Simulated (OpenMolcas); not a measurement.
# Run report: Pa⁴⁺ complex, multiconfigurational calculation

- system: Pa⁴⁺ with 6 ligands (Cl; octahedron, 2.585 Å), embedded in Cs2ZrCl6 by model potentials and point charges, whose field is part of the energies.
- method: state-averaged CASSCF, active space 1 electron in the shell 5f, basis ANO-RCC-VDZP on the metal and ANO-RCC-VDZP on the ligands, DKH2 scalar Hamiltonian, spin-orbit coupling by RASSI with atomic mean-field integrals (OpenMolcas)

**Output (extracts)**
```
--- SEWARD ---
Basis set label: PA.ANO-RCC...8S7P5D3F1G.

      Electronic valence basis set:
      ------------------
      Associated Effective Charge  91.000000 au
      Associated Actual Charge     91.000000 au
      Nuclear Model: Point charge

      Shell  nPrim  nBasis  Cartesian Spherical Contaminant
         s      27       8        X
         p      24       7        X
         d      18       5                 X
         f      14       3                 X
         g       6       1                 X
                  Relativistic Douglas-Kroll-Hess integrals:
                    - DKH order of Hamiltonian: 2
                    - DKH order of Properties : 0
                  Atomic mean-field integrals
--- RASSCF ---
Wave function specifications:
      -----------------------------

      Number of closed shell electrons         194
      Number of electrons in active shells       1
      Max number of holes in RAS1 space          0
      Max nr of electrons in RAS3 space          0
      Number of inactive orbitals               97
      Number of active orbitals                  7
      Number of secondary orbitals              88
      Spin quantum number                      0.5
      State symmetry                             2
Orbital specifications:
      -----------------------

      Symmetry species                           1   2
                                                ag  au
      Frozen orbitals                            0   0
      Inactive orbitals                         48  49
      Active orbitals                            0   7
      RAS1 orbitals                              0   0
      RAS2 orbitals                              0   7
      RAS3 orbitals                              0   0
      Secondary orbitals                        48  40
      Deleted orbitals                           0   0
      Number of basis functions                 96  96
      Number of CSFs                             7
      Number of root(s) required                 7
      Iter CI   SX   CI       RASSCF       Energy    max ROT     max BLB   max BLB  Level Ln srch  Step   QN
          iter iter root      energy       change     param      element    value   shift minimum  type update
 Nr of preliminary CI iterations:   1
      Total energies have been shifted. Add               -29000.00 au
        1   1    9    0  -942.96761562    0.00E+00   9.35E-02   48  60 1  3.39E-01*  0.87   0.00    SX    NO
        2   1   10    0  -943.63104113   -6.63E-01* -7.43E-02   48  60 1  2.13E-01*  0.58   0.00    SX    NO
        3   1   10    0  -943.82743273   -1.96E-01* -3.09E-02   48  60 1  8.56E-02*  0.55   0.00    SX    NO
        4   1   10    0  -943.86420112   -3.68E-02* -1.24E-02   48  60 1  3.50E-02*  0.57   0.00    SX    NO
        5   1   10    0  -943.87286004   -8.66E-03*  1.18E-02   48  60 1  1.67E-02*  0.58   2.06    LS   YES
        6   1    9    0  -943.87595219   -3.09E-03*  3.25E-03   49  53 2  4.79E-03*  0.58   1.12    QN   YES
        7   1    8    0  -943.87625909   -3.07E-04*  1.98E-03   49  53 2  2.83E-03*  0.58   1.62    LS   YES
        8   1    8    0  -943.87631151   -5.24E-05* -1.11E-03   49  53 2  1.64E-03*  0.58   1.02    QN   YES
        9   1    8    0  -943.87635531   -4.38E-05* -6.91E-04   49  53 2  9.90E-04*  0.58   1.62    LS   YES
       10   1    7    0  -943.87636291   -7.60E-06*  4.52E-04   17  65 1  8.55E-04*  0.58   1.01    QN   YES
       11   1    7    0  -943.87636801   -5.10E-06*  2.40E-04   49  53 2  3.49E-04*  0.58   1.53    LS   YES
       12   1    7    0  -943.87636871   -7.01E-07* -1.76E-04   18  66 1 -4.60E-04*  0.58   1.00    QN   YES
       13   1    6    0  -943.87636933   -6.21E-07* -4.82E-05   48  94 1  8.18E-05   0.58   1.21    QN   YES
       14   1    6    0  -943.87636942   -9.44E-08*  2.69E-05   30  61 1  3.72E-05   0.58   1.30    QN   YES
       15   1    5    0  -943.87636944   -1.66E-08* -1.49E-05   48  60 1  1.98E-05   0.58   1.41    QN   YES
       16   1    5    0  -943.87636944   -4.54E-09   7.16E-06   48  60 1  1.08E-05   0.58   1.33    QN   YES
      Convergence after 16 iterations
       17   1    5    0  -943.87636945   -8.88E-10   7.16E-06   48  60 1  3.25E-06   0.58   1.33    QN   YES
      Natural orbitals and occupation numbers for root  1
      sym 2:  -0.000000   1.000000   0.000000   0.000000   0.000000   0.000000   0.000000
      Natural orbitals and occupation numbers for root  2
      sym 2:   0.000000   0.000000   1.000000   0.000000  -0.000000  -0.000000  -0.000000
      Natural orbitals and occupation numbers for root  3
      sym 2:  -0.000000   0.000000  -0.000000  -0.000000   1.000000  -0.000000   0.000000
::    RASSCF root number  1 Total energy: -29943.88798722
::    RASSCF root number  2 Total energy: -29943.88107726
::    RASSCF root number  3 Total energy: -29943.88107726
::    RASSCF root number  4 Total energy: -29943.88107726
::    RASSCF root number  5 Total energy: -29943.86778903
::    RASSCF root number  6 Total energy: -29943.86778903
::    RASSCF root number  7 Total energy: -29943.86778903
--- RASSI ---
SPIN-FREE ENERGIES:
  (Shifted by EMIN (a.u.) =     -29943.8879872199)

 SF State       Relative EMIN(au)   Rel lowest level(eV)    D:o, cm**(-1)

     1             0.0000000000        0.0000000000              0.0000
     2             0.0069099559        0.1880294790           1516.5600
     3             0.0069099559        0.1880294790           1516.5600
     4             0.0069099559        0.1880294790           1516.5600
     5             0.0201981854        0.5496206237           4432.9893
     6             0.0201981854        0.5496206237           4432.9893
     7             0.0201981854        0.5496206237           4432.9893
     Dipole printing threshold changed to   1.00000000E+00
Eigenvalues of complex Hamiltonian:
   -----------------------------------
  (Shifted by EMIN (a.u.) =     -29943.8879872199)

 SO State       Relative EMIN(au)   Rel lowest level(eV)    D:o, cm**(-1)

     1            -0.0115266913        0.0000000000              0.0000
     2            -0.0115266913        0.0000000000              0.0000
     3            -0.0010064448        0.2862704889           2308.9272
     4            -0.0010064448        0.2862704889           2308.9272
     5            -0.0010064449        0.2862704864           2308.9272
     6            -0.0010064449        0.2862704864           2308.9272
     7             0.0147000730        0.7136666129           5756.1094
     8             0.0147000730        0.7136666129           5756.1094
     9             0.0250222754        0.9945480477           8021.5710
    10             0.0250222754        0.9945480477           8021.5710
    11             0.0250222755        0.9945480509           8021.5710
    12             0.0250222755        0.9945480509           8021.5710
    13             0.0301193810        1.1332473596           9140.2564
    14             0.0301193810        1.1332473596           9140.2564
Weights of the five most important spin-orbit-free states for each spin-orbit state.

 SO State  Total energy (au)           Spin-free states, spin, and weights
 -------------------------------------------------------------------------------------------------------
    1        -0.011527       1 0.5  0.5605    4 0.5  0.1465    2 0.5  0.1465    3 0.5  0.1465    5 0.5  0.0000
    2        -0.011527       1 0.5  0.5605    4 0.5  0.1465    2 0.5  0.1465    3 0.5  0.1465    5 0.5  0.0000
    3        -0.001006       4 0.5  0.3641    7 0.5  0.2057    2 0.5  0.1838    5 0.5  0.1680    3 0.5  0.0762
    4        -0.001006       4 0.5  0.3639    7 0.5  0.2057    2 0.5  0.1840    5 0.5  0.1680    3 0.5  0.0763
    5        -0.001006       3 0.5  0.3398    6 0.5  0.2484    2 0.5  0.2323    5 0.5  0.0827    4 0.5  0.0520
    6        -0.001006       3 0.5  0.3398    6 0.5  0.2484    2 0.5  0.2321    5 0.5  0.0826    4 0.5  0.0522
    7         0.014700       1 0.5  0.4395    3 0.5  0.1868    2 0.5  0.1868    4 0.5  0.1868    6 0.5  0.0000
    8         0.014700       1 0.5  0.4395    3 0.5  0.1868    2 0.5  0.1868    4 0.5  0.1868    6 0.5  0.0000
    9         0.025022       5 0.5  0.3339    7 0.5  0.2883    4 0.5  0.2152    2 0.5  0.0858    3 0.5  0.0750
   10         0.025022       5 0.5  0.3339    7 0.5  0.2883    4 0.5  0.2152    2 0.5  0.0858    3 0.5  0.0750
   11         0.025022       6 0.5  0.4142    3 0.5  0.1757    2 0.5  0.1648    7 0.5  0.1277    5 0.5  0.0821
   12         0.025022       6 0.5  0.4142    3 0.5  0.1757    2 0.5  0.1648    7 0.5  0.1277    5 0.5  0.0821
```

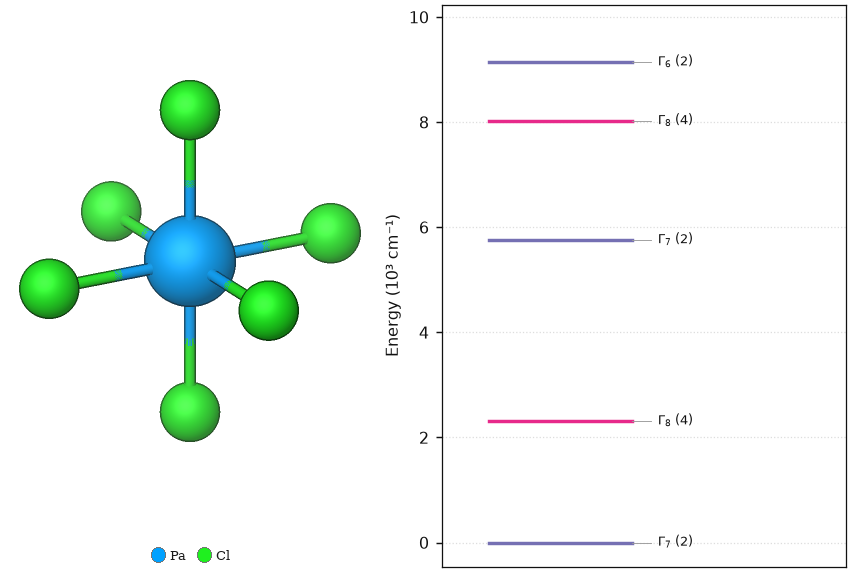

*Pa⁴⁺ (5f) as a dopant in Cs₂ZrCl₆, a cluster with its 6 nearest Cl⁻ at 2.585 Å (octahedron) embedded in model potentials and point charges; the geometry was set, not optimised, and its levels. Labels give the representation in O, Td, D4 or D3 as the site allows (double group for half-integer spin) where it could be assigned and, in brackets, the degeneracy; spin-free states, where drawn, share the zero of the spin-orbit levels.*

The ground level is Γ₇, a Kramers doublet, 100 % from states of spin multiplicity 2, effective J = 2.62, with |mJ| = 3/2 the largest share (82 %). Its principal g values are 1.15, 1.15 and 1.15, isotropic. The next level lies at 2,310 cm⁻¹ (Γ₈). The lowest J multiplet spreads over 2,310 cm⁻¹. The active orbitals hold 94 to 100 % metal character (Löwdin), and the Mulliken charge of the metal is +1.61.

**Input file**
```
&GATEWAY
Basis set
Pa.ANO-RCC-VDZP.
Pa1 0.0 0.0 0.0 Angstrom
End of basis
Basis set
Cl.ANO-RCC-VDZP.
L1 2.585000 0.000000 0.000000 Angstrom
L2 0.000000 2.585000 0.000000 Angstrom
L3 0.000000 0.000000 2.585000 Angstrom
End of basis
Basis set
Cs.EMB-AIMP.Seijo.0s.0s.ECP.Cs2ZrCl6.
PseudoCharge
* 4 symmetry-unique lattice sites within 7.6 angstrom
End of basis
Basis set
Cl.EMB-AIMP.Seijo.0s.0s.ECP.Cs2ZrCl6.
PseudoCharge
* 12 symmetry-unique lattice sites within 7.6 angstrom
End of basis
Basis set
Zr.EMB-AIMP.Seijo.0s.0s.ECP.Cs2ZrCl6.
PseudoCharge
* 6 symmetry-unique lattice sites within 7.6 angstrom
End of basis
Symmetry
XYZ
AngMom=0.0 0.0 0.0
AMFI
RICD
XField
1385 Angstrom 0
* Evjen-weighted lattice charges
&SEWARD
&RASSCF
FileOrb=start.orb
Symmetry=2
Spin=2
nActEl=1 0 0
Inactive=48 49
Ras2=0 7
CIRoot=7 7 1
SDav=7
CIMx=300
Iter=150 100
PrWF=0.3
OrbListing=Nothing
MaxOrb=0
LevShft=1.0
>>> COPY $Project.JobIph JOB001
&RASSI
NrOfJobIphs=1 7
1 2 3 4 5 6 7
IphNames
JOB001
EJob
SpinOrbit
DIPRint=1.0
SOCoupling=1000.0
Subsets=2
Property=9
'ANGMOM' 1 'ANGMOM' 2 'ANGMOM' 3 'MLTPL  1' 1 'MLTPL  1' 2 'MLTPL  1' 3
'AMFI' 1 'AMFI' 2 'AMFI' 3
SOProperty=3
'ANGMOM' 1 'ANGMOM' 2 'ANGMOM' 3
```

The file start.orb holds starting orbitals from an earlier step. A driver script formed the levels outside the program, from RASSI's spin-orbit matrix and the active-space energies, averaged over the components of each term or state.

Run as:
```bash
OMP_NUM_THREADS=1 MOLCAS_MEM=2457 MOLCAS_PROJECT=a pymolcas a.inp > a.log  # once for each step of the input, in one work folder
```

**Results in brief**

```tsv
quantity	value
outcome	converged
energy of the lowest spin-free term	−29943.88799 hartree
energy of the lowest spin-orbit level	−29943.89951 hartree
largest spread among components of a term	0.0 cm⁻¹
hardware	1 thread of Arm Neoverse V1, 24 GiB of memory available, shared host
wall time	31 s
peak memory	1.3 GiB
```

**Notes**

Caveats: covalent bonds, ligand orbitals missing from the active space; the geometry is set by hand, with no relaxation.
